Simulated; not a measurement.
**Geometry relaxation of Al₄CN₄ (part 1 of 3)**

System: Al₄CN₄ (slab, 9 atoms in the cell).
Method: DFT PBE+D3(BJ), scalar-relativistic, plane waves, PAW, PAW set soft_1, spin-polarised.

The input holds or restrains some coordinates. Forces given for the steps count only the free coordinates. Figures and captions count atoms from 1; the log counts them from 0 in places.

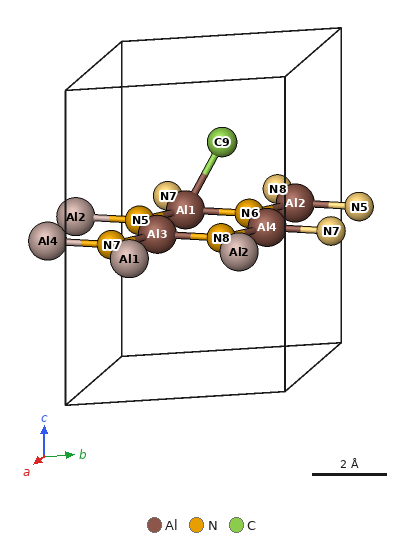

*The starting structure (ball-and-stick view of the cell of the calculation, with the vacuum cut short, seen slightly off an axis; neighbours outside the cell are drawn fainter; atoms are numbered from 1 in the order of the input). An atom can appear more than once, as a periodic image.*

### Key numbers

```tsv
quantity	value
outcome	converged under the restraints of the input
electrons treated	36
free energy	−3938.4239 eV
work function, top face	4.81 eV
work function, bottom face	3.40 eV
Fermi energy	−1.858 eV
gap on the k-point mesh	0.88 eV
net moment of the cell	2.00 μB
integrated absolute moment	2.08 μB
final volume	523.04 Å³
work function (upper face)	4.81 eV
largest force (length of the vector) at the end, held atoms and coordinates included	1.669 eV/Å
hardware	1 thread of AMD EPYC 7571, 32 GiB of memory available, shared host
wall time	7.5 min
peak memory	0.94 GiB
```

### Input file
```yaml
crystal:
  lattice:
    - [6.2421700847, 0.0, 0.0]
    - [-3.1210850423, 5.4058778681, 0.0]
    - [0.0, 0.0, 15.5]
  atoms:
    - { symbol: Al, position: [0.1666666667, 0.3333333333, 0.2580645161] }
    - { symbol: Al, position: [0.1666666667, 0.8333333333, 0.2580645161] }
    - { symbol: Al, position: [0.6666666667, 0.3333333333, 0.2580645161] }
    - { symbol: Al, position: [0.6666666667, 0.8333333333, 0.2580645161] }
    - { symbol: "N", position: [0.3333333333, 0.1666666667, 0.2580645161] }
    - { symbol: "N", position: [0.3333333333, 0.6666666667, 0.2580645161] }
    - { symbol: "N", position: [0.8333333333, 0.1666666667, 0.2580645161] }
    - { symbol: "N", position: [0.8333333333, 0.6666666667, 0.2580645161] }
    - { symbol: C, position: [0.1666666667, 0.5, 0.3766354512], spin: 2.0 }
basis:
  ecutwfc: 420
kpoints:
  mp_grid: { grid: [6, 6, 1] }
hamiltonian:
  xc: pbe
  pseudopotentials: { kind: paw, paw: { folder: soft_1 } }
  dispersion: d3bj
scf:
  occupations: { method: gaussian, width: 0.05 }
output:
  forces: true
  eigenvalues: true
  populations: true
magnetization:
  spin_polarized: true
relax:
  adjacent_minimum: "off"
  f_tol: 0.025
  max_steps: 16
  constraints: [{ sites: [0, 1, 2, 3, 4, 5, 6, 7] }, { sites: [8], fix: xy }]
efield:
  axis: 3
  dipole_correction: true
  ramp_width: 0.04
```

Launched with:
```bash
dft run input.yaml --threads 1 --pin off --max-ram 3072MiB --backend cpu --events-out ev --progress --plain --runs-dir out
```

### Output
```
Engine: dft, x86_64-unknown-linux-gnu
Pseudopotentials: kind: paw
Pseudopotential: Al, paw, valence charge 3, recommended cutoff 420 eV (normal), [file]
Pseudopotential: N, paw, valence charge 5, recommended cutoff 420 eV (normal), [file]
Pseudopotential: C, paw, valence charge 4, recommended cutoff 420 eV (normal), [file]
Functional definition: PBE
  parameter kappa = 0.804
  parameter beta = 0.06672455060314922
  exchange = pbe_x(kappa = kappa, mu = beta*pi^2/3)
  correlation = pbe_c(beta = beta)
Crystal: 9 atoms, lattice volume = 523.038 Å³
Basis set: ecut = 420 eV, 10251 PW (Γ), exchange–correlation on 90×90×216 points (8 copies of the dense FFT grid, shifted against one another)
Bands: 28, of which v1, the nominal top of the filled ones, is band 18 counted from 1 (17 counted from 0)
Symmetry: 1 space group operations
k-points: 20 of 36 (time reversal used)
Non-local potential: Al, projectors of the file, l = 0: 2, l = 1: 2, l = 2: 1
Non-local potential: N, projectors of the file, l = 0: 2, l = 1: 2, l = 2: 1
Non-local potential: C, projectors of the file, l = 0: 2, l = 1: 2, l = 2: 1
PAW form: soft (Blöchl's): semilocal exchange-correlation on the pseudo side does not see the compensation charge
PAW one-centre angular grid: Al, 110 points (default); XC on 64 Gauss nodes
PAW one-centre angular grid: N, 110 points (default); XC on 64 Gauss nodes
PAW one-centre angular grid: C, 110 points (default); XC on 64 Gauss nodes
Initial density: superposition of atomic densities (neutral atoms: chi_scale 0, normalization atom)
Starting moments: Σ|m| = 2 μB on 1 of 9 sites
Initial wavefunctions: pseudopotential atomic-orbital guess
Functional: x = pbe(κ = 0.804, μ = 0.2195149727645171), c = pbe(β = 0.06672455060314922)
SCF iter   1: F=—  HF=-3952.899371 eV  |F-HF|=—  |Δ(HF+E_count)|=         —  Δρ=4.33e-2 (↑4.33e-2 ↓4.15e-2)  dr2=5.08e1  dr2_m=1.87e-1  M=2.000 μB ∫|m|=2.080 μB  β_m=0.30  ethr=3.10e-3  p=-0.000 e·Å  D=-1.63e-6 V/Å  ΔV_dip=0.00 eV  dr2_dipole=2.03e-3  V_vac-E_F(+/−)=7.19/7.19 eV  ⟨swp⟩=8.4  Hψ=6614  notcnv=0  defer=18
efield: sawtooth ramp at fractional position 0.7973 (placed from the atoms, in the widest stretch of the axis that holds none; the zero of the levels goes with the place), width 0.0400; the density the first Hamiltonian is built on has a dipole p = -0.000 e·Å; the dipole correction subtracts the counter field D = -1.63e-6 V/Å, which shifts the + side's vacuum level by +0.00 eV against the − side's; the planar-averaged density in the ramp window peaks in size at 1.7e-6 e/Å³
preconditioner: auto → Resta (q_TF=auto, 1.747 Å⁻¹)  ε∞=1.7  [insulator: Δε(μ)=1.200 eV  Ē_g=10.310 eV  σ=0.050 eV  W_gap=1.00  n_scr=50 (ndim 8)  ℏωp=8.6 eV  f_vac=0.629  D(μ)=0.00/eV (n_scr^D=0)  ε∞_Penn≈1.7  vacuum switching on, ρ_ref=7.7e-3 e/Å³]
spin=Collinear: Resta preconditioning applied to the charge; magnetization (m = ρ↑ − ρ↓) channel mixes plain (no charge-response kernel on spin).
SCF iter   2: F=—  HF=-3939.706051 eV  |F-HF|=—  |Δ(HF+E_count)|=    1.32e1  Δρ=1.48e-2 (↑1.48e-2 ↓1.28e-2)  dr2=4.95e0  dr2_m=8.20e-2  M=2.000 μB ∫|m|=2.195 μB  β_m=0.30  ethr=3.10e-3  p=0.011 e·Å  D=3.75e-3 V/Å  ΔV_dip=-0.06 eV  dr2_dipole=1.01e-1  V_vac-E_F(+/−)=6.23/6.29 eV  ⟨swp⟩=3.7  Hψ=3234  notcnv=0  defer=147  κ⁻¹=1.0e0(r=1)
SCF iter   3: F=—  HF=-3938.586785 eV  |F-HF|=—  |Δ(HF+E_count)|=    1.12e0  Δρ=9.38e-3 (↑9.38e-3 ↓8.74e-3)  dr2=1.10e0  dr2_m=4.35e-2  M=2.000 μB ∫|m|=2.147 μB  β_m=0.30  ethr=3.10e-3  p=-0.178 e·Å  D=-6.17e-2 V/Å  ΔV_dip=0.96 eV  dr2_dipole=3.76e-4  V_vac-E_F(+/−)=5.51/4.55 eV  ⟨swp⟩=2.7  Hψ=2409  notcnv=0  defer=155  κ⁻¹=4.9e-2(r=2)
SCF iter   4: F=—  HF=-3938.414416 eV  |F-HF|=—  |Δ(HF+E_count)|=   1.72e-1  Δρ=5.93e-3 (↑5.93e-3 ↓5.63e-3)  dr2=3.77e-1  dr2_m=2.38e-2  M=2.000 μB ∫|m|=2.143 μB  β_m=0.30  ethr=3.06e-3  p=-0.204 e·Å  D=-7.06e-2 V/Å  ΔV_dip=1.09 eV  dr2_dipole=7.30e-4  V_vac-E_F(+/−)=5.17/4.07 eV  ⟨swp⟩=2.0  Hψ=1271  notcnv=0  defer=153  κ⁻¹=6.1e-3(r=3)
SCF iter   5: F=—  HF=-3938.363735 eV  |F-HF|=—  |Δ(HF+E_count)|=   5.07e-2  Δρ=2.20e-3 (↑2.20e-3 ↓1.81e-3)  dr2=1.84e-2  dr2_m=1.42e-2  M=2.000 μB ∫|m|=2.131 μB  β_m=0.30  ethr=1.05e-3  p=-0.247 e·Å  D=-8.53e-2 V/Å  ΔV_dip=1.32 eV  dr2_dipole=2.42e-5  V_vac-E_F(+/−)=4.82/3.49 eV  ⟨swp⟩=3.9  Hψ=2061  notcnv=0  defer=156  κ⁻¹=4.2e-4(r=4)
SCF iter   6: F=—  HF=-3938.379455 eV  |F-HF|=—  |Δ(HF+E_count)|=   1.57e-2  Δρ=1.37e-3 (↑1.36e-3 ↓1.37e-3)  dr2=2.00e-3  dr2_m=8.37e-3  M=2.000 μB ∫|m|=2.126 μB  β_m=0.30  ethr=5.11e-5  p=-0.249 e·Å  D=-8.62e-2 V/Å  ΔV_dip=1.34 eV  dr2_dipole=7.58e-5  V_vac-E_F(+/−)=4.79/3.45 eV  ⟨swp⟩=2.5  Hψ=2055  notcnv=0  defer=161  κ⁻¹=2.0e-5(r=5)
SCF iter   7: F=—  HF=-3938.387631 eV  |F-HF|=—  |Δ(HF+E_count)|=   8.18e-3  Δρ=1.11e-3 (↑1.11e-3 ↓1.01e-3)  dr2=8.46e-4  dr2_m=5.22e-3  M=2.000 μB ∫|m|=2.119 μB  β_m=0.30  ethr=5.54e-6  p=-0.257 e·Å  D=-8.88e-2 V/Å  ΔV_dip=1.38 eV  dr2_dipole=5.70e-6  V_vac-E_F(+/−)=4.81/3.43 eV  ⟨swp⟩=2.1  Hψ=1639  notcnv=0  defer=160  κ⁻¹=5.2e-6(r=6)
SCF iter   8: F=—  HF=-3938.392567 eV  |F-HF|=—  |Δ(HF+E_count)|=   4.94e-3  Δρ=8.50e-4 (↑8.10e-4 ↓8.50e-4)  dr2=9.08e-5  dr2_m=3.28e-3  M=2.000 μB ∫|m|=2.115 μB  β_m=0.30  ethr=2.35e-6  p=-0.258 e·Å  D=-8.93e-2 V/Å  ΔV_dip=1.38 eV  dr2_dipole=1.72e-8  V_vac-E_F(+/−)=4.81/3.43 eV  ⟨swp⟩=2.1  Hψ=1695  notcnv=0  defer=157  κ⁻¹=9.2e-7(r=7)
SCF iter   9: F=—  HF=-3938.395427 eV  |F-HF|=—  |Δ(HF+E_count)|=   2.86e-3  Δρ=6.72e-4 (↑6.72e-4 ↓6.68e-4)  dr2=9.74e-6  dr2_m=2.15e-3  M=2.000 μB ∫|m|=2.110 μB  β_m=1.20  ethr=4.34e-8  p=-0.258 e·Å  D=-8.92e-2 V/Å  ΔV_dip=1.38 eV  dr2_dipole=2.59e-9  V_vac-E_F(+/−)=4.81/3.43 eV  ⟨swp⟩=19.0  Hψ=9105  notcnv=0
Mixer restart at iter 9: flushing history
spin-set hold released at iteration 9 (site moments contracting): the magnetisation degrees of freedom join the quasi-Newton model from the next iteration; the mixer history was flushed
SCF iter  10: F=—  HF=-3938.400127 eV  |F-HF|=—  |Δ(HF+E_count)|=   4.70e-3  Δρ=2.30e-4 (↑2.28e-4 ↓2.30e-4)  dr2=4.20e-5  dr2_m=2.42e-4  M=2.000 μB ∫|m|=2.097 μB  β_m=0.35  ethr=2.71e-8  p=-0.258 e·Å  D=-8.92e-2 V/Å  ΔV_dip=1.38 eV  dr2_dipole=4.02e-8  V_vac-E_F(+/−)=4.81/3.42 eV  ⟨swp⟩=12.3  Hψ=7338  notcnv=0
density mixer auto → msr1: gapped (density of states about μ 0.16 of a free-electron gas's, 50 screened modes)
SCF iter  11: F=—  HF=-3938.400470 eV  |F-HF|=—  |Δ(HF+E_count)|=   3.43e-4  Δρ=1.62e-4 (↑1.41e-4 ↓1.62e-4)  dr2=1.07e-5  dr2_m=1.07e-4  M=2.000 μB ∫|m|=2.092 μB  β_m=0.68  ethr=2.71e-8  p=-0.258 e·Å  D=-8.92e-2 V/Å  ΔV_dip=1.38 eV  dr2_dipole=6.17e-7  V_vac-E_F(+/−)=4.81/3.43 eV  ⟨swp⟩=7.2  Hψ=6240  notcnv=0
SCF iter  12: F=—  HF=-3938.400739 eV  |F-HF|=—  |Δ(HF+E_count)|=   2.69e-4  Δρ=1.16e-4 (↑1.16e-4 ↓5.17e-5)  dr2=2.12e-4  dr2_m=1.50e-5  M=2.000 μB ∫|m|=2.087 μB  β_m=0.53  ethr=2.71e-8  p=-0.260 e·Å  D=-9.00e-2 V/Å  ΔV_dip=1.39 eV  dr2_dipole=1.96e-5  V_vac-E_F(+/−)=4.81/3.41 eV  ⟨swp⟩=10.3  Hψ=5929  notcnv=0
iter 13 did not close the SCF: its close was put off for a magnetic moment that had not settled (scf_convergence_deferred on its scf_iter line)
SCF iter  13: F=-3938.400715 eV  HF=-3938.400715 eV  |F-HF|=2.70e-7  |Δ(HF+E_count)|=   2.42e-5  Δρ=3.21e-5 (↑1.88e-5 ↓3.21e-5)  dr2=2.30e-6  dr2_m=2.90e-6  M=2.000 μB ∫|m|=2.087 μB  β_m=0.58  ethr=2.71e-8  p=-0.258 e·Å  D=-8.94e-2 V/Å  ΔV_dip=1.39 eV  dr2_dipole=4.26e-8  V_vac-E_F(+/−)=4.81/3.42 eV  ⟨swp⟩=7.7  Hψ=5641  notcnv=0
SCF iter  14: F=-3938.400717 eV  HF=-3938.400718 eV  |F-HF|=4.40e-7  |Δ(HF+E_count)|=   2.65e-6  Δρ=1.49e-5 (↑1.49e-5 ↓8.48e-6)  dr2=1.06e-6  dr2_m=4.96e-7  M=2.000 μB ∫|m|=2.086 μB  ethr=6.39e-9  p=-0.258 e·Å  D=-8.94e-2 V/Å  ΔV_dip=1.39 eV  dr2_dipole=3.77e-10  V_vac-E_F(+/−)=4.81/3.42 eV  ⟨swp⟩=2.9  Hψ=3729  notcnv=0
SCF 1 converged in 14 iterations: F = -3938.400717 eV  dr2 = 1.06e-6
  greatest PAW one-centre occupation: 0.800 electrons in one spin orbital (limit 2), on the N atom at site 5 (counted from 0), in its partial waves of l = 0
relax step   1: F+E_penalty+E_count = -3938.40071722 eV  Δ(F+E_penalty+E_count) = +0.000e0 eV  max|allowed force component| = 4.837e-1 eV/Å  Δτ_max = 0.0000 Å  (14 SCF iters, dr2 threshold 1.56e-5 eV, accepted)
Initial density: handed on by an earlier stage of this run
Starting moments: Σ|m| = 2 μB on 1 of 9 sites; this step starts from the density that it was given
Initial wavefunctions: those handed on with the density
iter 1 solved again at ethr=1.59e-5 eV; its pass at ethr=3.10e-3 eV (dr2=5.72e-3 eV) is discarded
SCF iter   1: F=—  HF=-3938.411580 eV  |F-HF|=—  |Δ(HF+E_count)|=         —  Δρ=1.12e-3 (↑1.12e-3 ↓4.92e-4)  dr2=5.68e-3  dr2_m=2.12e-3  M=2.000 μB ∫|m|=2.084 μB  β_m=1.20  ethr=1.59e-5  p=-0.258 e·Å  D=-8.94e-2 V/Å  ΔV_dip=1.39 eV  dr2_dipole=1.46e-4  V_vac-E_F(+/−)=4.85/3.46 eV  ⟨swp⟩=1.0  Hψ=3401  notcnv=0  defer=161
efield: sawtooth ramp at fractional position 0.7973 (handed on by an earlier solve), width 0.0400; the density the first Hamiltonian is built on has a dipole p = -0.258 e·Å; the dipole correction subtracts the counter field D = -8.94e-2 V/Å, which shifts the + side's vacuum level by +1.39 eV against the − side's; the planar-averaged density in the ramp window peaks in size at 2.2e-6 e/Å³
preconditioner: auto → Resta (q_TF=auto, 1.747 Å⁻¹)  ε∞=1.9  [insulator: Δε(μ)=0.992 eV  Ē_g=10.134 eV  σ=0.050 eV  W_gap=1.00  n_scr=50 (ndim 8)  ℏωp=9.7 eV  f_vac=0.676  D(μ)=0.00/eV (n_scr^D=0)  ε∞_Penn≈1.9  vacuum switching on, ρ_ref=7.4e-3 e/Å³]
spin=Collinear: Resta preconditioning applied to the charge; magnetization (m = ρ↑ − ρ↓) channel mixes plain (no charge-response kernel on spin).
SCF iter   2: F=—  HF=-3938.413877 eV  |F-HF|=—  |Δ(HF+E_count)|=   2.30e-3  Δρ=3.75e-4 (↑3.31e-4 ↓3.75e-4)  dr2=1.09e-3  dr2_m=4.15e-5  M=2.000 μB ∫|m|=2.083 μB  β_m=1.20  ethr=1.58e-5  p=-0.263 e·Å  D=-9.11e-2 V/Å  ΔV_dip=1.41 eV  dr2_dipole=2.12e-5  V_vac-E_F(+/−)=4.83/3.42 eV  ⟨swp⟩=2.0  Hψ=1634  notcnv=0  defer=161  κ⁻¹=1.0e0(r=1)
density mixer auto → broyden: gapped, where msr1 would fit the directions that read negative (density of states about μ 0.17 of a free-electron gas's, 50 screened modes)
SCF iter   3: F=—  HF=-3938.413969 eV  |F-HF|=—  |Δ(HF+E_count)|=   9.23e-5  Δρ=2.27e-4 (↑2.27e-4 ↓2.26e-4)  dr2=4.04e-4  dr2_m=1.37e-6  M=2.000 μB ∫|m|=2.082 μB  β_m=1.20  ethr=3.03e-6  p=-0.261 e·Å  D=-9.05e-2 V/Å  ΔV_dip=1.40 eV  dr2_dipole=3.60e-6  V_vac-E_F(+/−)=4.82/3.42 eV  ⟨swp⟩=2.1  Hψ=1144  notcnv=0  defer=161  κ⁻¹=3.9e-2(r=2)
SCF iter   4: F=—  HF=-3938.414041 eV  |F-HF|=—  |Δ(HF+E_count)|=   7.20e-5  Δρ=9.90e-5 (↑8.74e-5 ↓9.90e-5)  dr2=5.70e-5  dr2_m=1.22e-6  M=2.000 μB ∫|m|=2.081 μB  β_m=1.20  ethr=1.12e-6  p=-0.260 e·Å  D=-8.99e-2 V/Å  ΔV_dip=1.39 eV  dr2_dipole=2.01e-8  V_vac-E_F(+/−)=4.81/3.42 eV  ⟨swp⟩=2.1  Hψ=1400  notcnv=0  defer=161  κ⁻¹=5.3e-3(r=3)
SCF iter   5: F=-3938.414076 eV  HF=-3938.414073 eV  |F-HF|=3.27e-6  |Δ(HF+E_count)|=   3.12e-5  Δρ=3.74e-5 (↑3.74e-5 ↓3.63e-5)  dr2=1.05e-5  dr2_m=9.80e-8  M=2.000 μB ∫|m|=2.081 μB  ethr=4.06e-8  p=-0.260 e·Å  D=-8.99e-2 V/Å  ΔV_dip=1.39 eV  dr2_dipole=1.59e-7  V_vac-E_F(+/−)=4.81/3.42 eV  ⟨swp⟩=11.6  Hψ=5998  notcnv=0
SCF 2 converged in 5 iterations: F = -3938.414076 eV  dr2 = 1.05e-5
relax step   2: F+E_penalty+E_count = -3938.41407593 eV  Δ(F+E_penalty+E_count) = -1.336e-2 eV  max|allowed force component| = 3.148e-1 eV/Å  Δτ_max = 0.0333 Å  (5 SCF iters, dr2 threshold 1.46e-5 eV, accepted)
```
